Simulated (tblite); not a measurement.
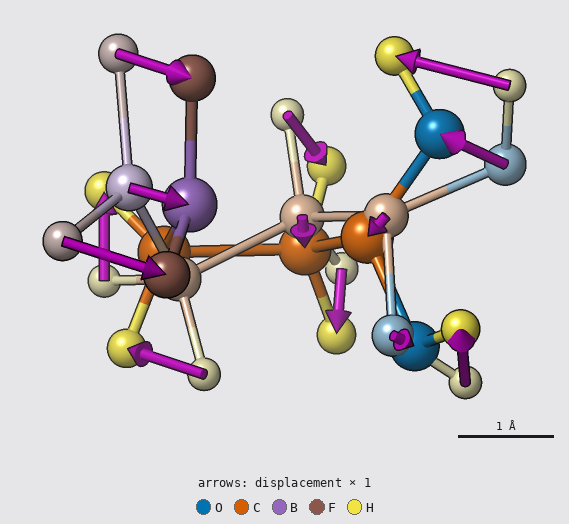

This is a relaxation of C3H6BF2O2 (multiplicity 2). The starting structure is drawn faded, the final one solid; purple arrows show the displacements, at their true length. The two geometries are superimposed by the best rigid fit.

Style: ball-and-stick. Shown face on.

The calculation used tblite 0.8.0, GFN2-xTB geometry optimisation, gas phase. 

Question: What happened in the run?

Answer: An H atom moves most after the best rigid fit: 1.27 Å. Largest moves by element: H 1.27 Å, F 1.15 Å, O 0.91 Å, B 0.67 Å, C 0.42 Å. Among the contacts that change: B–C 2.754 → 1.989 Å, B–F 1.432 → 1.343 Å, B–F 1.446 → 1.359 Å, C–O 1.405 → 1.348 Å. Among the angles between lasting bonds that change: C–C–B 104.9° → 95.7°, B–C–H 106.8° → 115.7°, O–C–C 113.0° → 121.6°. Among other motions, groups turn about C–O by about 75°, C–C by about 55°, C–O by about 55°. Over 173 geometry steps the energy falls by 1.469 eV. Cost: 0.73 s on 1 thread of Arm Neoverse V2, with other jobs on the host.
